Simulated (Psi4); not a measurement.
# C2H4O (acetaldehyde): levels of theory compared

Aim: a comparison of 4 runs (HF/def2-SVP, B3LYP/6-31G*, BP86/aug-cc-pVDZ, MP2/aug-cc-pVDZ) of C2H4O (acetaldehyde). 

The calculation is run with Psi4 1.11.

**1. The molecule**

The species is C2H4O (7 atoms), meant as a singlet with charge 0. SMILES: `CC=O`. The coordinates come from a GFN2-xTB relaxation.

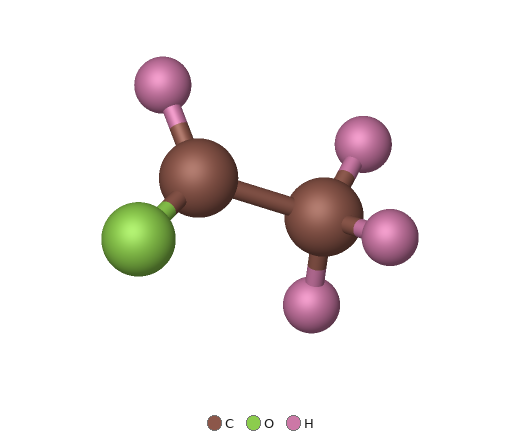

Viewed from a chosen angle; carbon brown, oxygen green, hydrogen pink.

**2. The energy at HF/def2-SVP (run 1)**

Contents of calc.inp:

```
memory 1600 MB

molecule mol {
  0 1
  C     -0.96001867     0.62001914    -0.43140558
  C      1.27208804    -0.79311805     0.59053941
  O      2.28318600    -2.53563451    -0.44198804
  H     -2.54544219    -0.68009353    -0.61527593
  H     -0.52286832     1.30464802    -2.32200098
  H     -1.49110730     2.18873749     0.77643177
  H      1.96416244    -0.10455855     2.44369934
  units bohr
  symmetry c1
  no_reorient
  no_com
}

set {
  puream true
  e_convergence 1e-09
  d_convergence 1e-08
  scf_type pk
}

e = energy("scf/def2-SVP")
print_variables()
```

Started as:

```console
$ psi4 calc.inp calc.out -n 1
```

calc.out:

```text
[...]
  Running in c1 symmetry.
[...]
  Nuclear repulsion =   70.053335441006951
[...]
  Multiplicity = 1
[...]
  Nalpha       = 12
  Nbeta        = 12
[...]
    Number of basis functions: 62
[...]
   @RHF iter   1:  -152.69734490240643   -6.27340e-01   7.06873e-03 ADIIS/DIIS
[...]
   @RHF iter  12:  -152.79867764879535   -1.02318e-12   2.74809e-09 DIIS
[...]
    Orbital Energies [Eh]
    ---------------------
    Doubly Occupied:
       1A    -20.552143     2A    -11.336558     3A    -11.243539
       4A     -1.383923     5A     -1.012416     6A     -0.792489
       7A     -0.676004     8A     -0.629554     9A     -0.607482
      10A     -0.564601    11A     -0.504086    12A     -0.423578
[...]
  @RHF Final Energy:  -152.79867764879535
   => Energetics <=
    Nuclear Repulsion Energy =             70.0533354410069506
    One-Electron Energy =                -346.2512820712019561
    Two-Electron Energy =                 123.3992689813996719
    Total Energy =                       -152.7986776487953477
[...]
 Multipole Moments:
 ------------------------------------------------------------------------------------
     Multipole            Electronic (a.u.)      Nuclear  (a.u.)        Total (a.u.)
 ------------------------------------------------------------------------------------
 L = 1.  Multiply by 2.5417464519 to convert [e a0] to [Debye]
 Dipole X            :        -18.2029879           17.5426489           -0.6603390
 Dipole Y            :         19.5256420          -18.6149361            0.9107059
 Dipole Z            :          2.6768443           -2.2982471            0.3785971
 Magnitude           :                                                    1.1869156
[...]
```

Wall time 3.9 s (1 thread of Intel Xeon Platinum 8259CL at 2.50GHz (Skylake/Cascade Lake), shared host); peak memory 0.21 GiB.

**3. Energy and forces at B3LYP/6-31G(d) (Cartesian functions) (run 2)**

Contents of calc.inp:

```
memory 1600 MB

molecule {
  0 1
  C     -0.508020     0.328100    -0.228290
  C      0.673160    -0.419700     0.312500
  O      1.208210    -1.341800    -0.233890
  H     -1.346990    -0.359890    -0.325590
  H     -0.276690     0.690390    -1.228750
  H     -0.789060     1.158230     0.410870
  H      1.039390    -0.055330     1.293150
  symmetry c1
  no_reorient
  no_com
}

set {
  basis 6-31G*
  puream false
  e_convergence 1e-09
  d_convergence 1e-08
  scf_type pk
  dft_radial_points 99
  dft_spherical_points 590
}

E = gradient("b3lyp")
```

Started as:

```console
$ psi4 -i calc.inp -o calc.out -n 1
```

calc.out:

```text
[...]
  Running in c1 symmetry.
[...]
  Nuclear repulsion =   70.053335368730131
[...]
  Multiplicity = 1
[...]
  Nalpha       = 12
  Nbeta        = 12
[...]
    Number of basis functions: 53
[...]
   @RKS iter   1:  -153.61775283434778   -2.98830e-01   1.27780e-02 DIIS/ADIIS
[...]
   @RKS iter  11:  -153.82768537155346   -8.81073e-13   3.54533e-09 DIIS
[...]
    Orbital Energies [Eh]
    ---------------------
    Doubly Occupied:
       1A    -19.149124     2A    -10.278576     3A    -10.193754
       4A     -1.053032     5A     -0.755819     6A     -0.581605
       7A     -0.479022     8A     -0.447791     9A     -0.436255
      10A     -0.400609    11A     -0.364238    12A     -0.254247
[...]
  @RKS Final Energy:  -153.82768537155346
   => Energetics <=
    Nuclear Repulsion Energy =             70.0533353687301314
    One-Electron Energy =                -346.8141439396619035
    Two-Electron Energy =                 139.8512524777881083
    DFT Exchange-Correlation Energy =     -16.9181292784097934
    Empirical Dispersion Energy =           0.0000000000000000
    VV10 Nonlocal Energy =                  0.0000000000000000
    Total Energy =                       -153.8276853715534571
[...]
 Multipole Moments:
 ------------------------------------------------------------------------------------
     Multipole            Electronic (a.u.)      Nuclear  (a.u.)        Total (a.u.)
 ------------------------------------------------------------------------------------
 L = 1.  Multiply by 2.5417464519 to convert [e a0] to [Debye]
 Dipole X            :        -18.1289964           17.5426489           -0.5863476
 Dipole Y            :         19.3643526          -18.6149362            0.7494164
 Dipole Z            :          2.5574856           -2.2982471            0.2592385
 Magnitude           :                                                    0.9862216
[...]
  -Total Gradient:
     Atom            X                  Y                   Z
    ------   -----------------  -----------------  -----------------
       1        0.001845192456     0.001398759227     0.004625924845
       2        0.003068264969    -0.013751864112    -0.013983495293
       3       -0.008823975379     0.017034109955     0.011617638568
       4        0.004862053117     0.002188964170     0.000357237758
       5       -0.000136263528    -0.002367726110     0.004520766821
       6        0.001890900256    -0.004384351683    -0.002923204600
       7       -0.002704007505    -0.000117616052    -0.004211401163
[...]
```

Run time: 17 s. Hardware: 1 thread of Intel Xeon Platinum 8259CL at 2.50GHz (Skylake/Cascade Lake), shared host; peak memory 0.81 GiB.

Run 3 isn't shown in full; the table further down has it.

**4. A single-point energy at MP2/aug-cc-pVDZ (run 4)**

Contents of c2h4o.inp:

```
memory 1600 mb

molecule geom {
  0 1
  C
  C 1 1.498948
  O 2 1.197952 1 124.8483
  H 1 1.089343 2 108.90742 3 61.7023
  H 1 1.088893 4 106.95865 2 117.98179
  H 1 1.084723 5 109.98673 4 -119.02333
  H 2 1.108406 3 120.59687 1 179.88304
  symmetry c1
}

set {
  basis aug-cc-pVDZ
  puream true
  e_convergence 1e-09
  d_convergence 1e-08
  scf_type pk
  num_frozen_docc 3
  mp2_type conv
}

energy('mp2')
```

Started as:

```console
$ psi4 -i c2h4o.inp -o c2h4o.out -n 1
```

c2h4o.out:

```text
[...]
  Running in c1 symmetry.
[...]
  Nuclear repulsion =   70.053335559390874
[...]
  Multiplicity = 1
[...]
  Nalpha       = 12
  Nbeta        = 12
[...]
    Number of basis functions: 105
[...]
   @RHF iter   1:  -152.81752148801002   -6.99532e-01   4.50397e-03 DIIS/ADIIS
[...]
   @RHF iter  12:  -152.93677381010389   -3.35376e-12   3.91343e-09 DIIS
[...]
    Orbital Energies [Eh]
    ---------------------
    Doubly Occupied:
       1A    -20.570077     2A    -11.343898     3A    -11.246714
       4A     -1.407313     5A     -1.024359     6A     -0.803268
       7A     -0.678500     8A     -0.629837     9A     -0.607166
      10A     -0.563949    11A     -0.506118    12A     -0.423802
[...]
  @RHF Final Energy:  -152.93677381010389
   => Energetics <=
    Nuclear Repulsion Energy =             70.0533355593908738
    One-Electron Energy =                -346.3702170875900492
    Two-Electron Energy =                 123.3801077180953030
    Total Energy =                       -152.9367738101038867
[...]
 Multipole Moments:
 ------------------------------------------------------------------------------------
     Multipole            Electronic (a.u.)      Nuclear  (a.u.)        Total (a.u.)
 ------------------------------------------------------------------------------------
 L = 1.  Multiply by 2.5417464519 to convert [e a0] to [Debye]
 Dipole X            :          0.0091238           -0.0124918           -0.0033680
 Dipole Y            :         -1.2413702            2.1300078            0.8886376
 Dipole Z            :          2.9158517           -3.7848481           -0.8689963
 Magnitude           :                                                    1.2429170
[...]
	SCS-MP2 Total Energy (a.u.)        :  -153.40819515254739
	SOS-MP2 Total Energy (a.u.)        :  -153.36900420185552
	SCSN-MP2 Total Energy (a.u.)       :  -153.14370202975715
[...]
	SOS-PI-MP2 Total Energy (a.u.)     :  -153.44104260048078
[...]
	MP2 Total Energy (a.u.)            :  -153.41453865530596
[...]
```

It took 14 s on 1 thread of Intel Xeon Platinum 8259CL at 2.50GHz (Skylake/Cascade Lake), shared host; peak memory 0.68 GiB.

**5. All runs side by side**

```csv
run,level,task,Cartesian functions,energy (Eh),dipole moment (D),HOMO energy (eV),LUMO energy (eV),wall time
1,HF/def2-SVP,energy,no,-152.798678,3.02,-11.53,3.87,3.9 s
2,B3LYP/6-31G* (Cartesian functions),gradient,yes,-153.827685,2.51,-6.92,-0.64,17 s
3,BP86/aug-cc-pVDZ,gradient,no,-153.846432,2.64,-6.02,-2.18,53 s
4,MP2/aug-cc-pVDZ,energy,no,-153.414539,–,-11.53,0.91,14 s
```

**6. What came out**

| quantity | value |
| --- | --- |
| run 4: total energy | -153.41454 Eh |
| run 4: HOMO energy (Hartree–Fock orbitals) | -11.53 eV |
| run 4: LUMO energy (Hartree–Fock orbitals) | 0.91 eV |
| run 4: HOMO–LUMO gap (Hartree–Fock orbitals) | 12.44 eV |
| run 4: correlation energy (3 core orbitals frozen) | -477.8 mEh |

Over runs 1, 2, 3 the dipole moment (its size) runs from 2.51 D (B3LYP/6-31G*) to 3.02 D (HF/def2-SVP). The two ends differ in method and basis. Over runs 1, 2, 3 the HOMO–LUMO gap runs from 3.84 eV (BP86/aug-cc-pVDZ) to 15.39 eV (HF/def2-SVP). Totals of different functionals can't be ranked against each other. All runs together took 87 s, the longest 53 s.
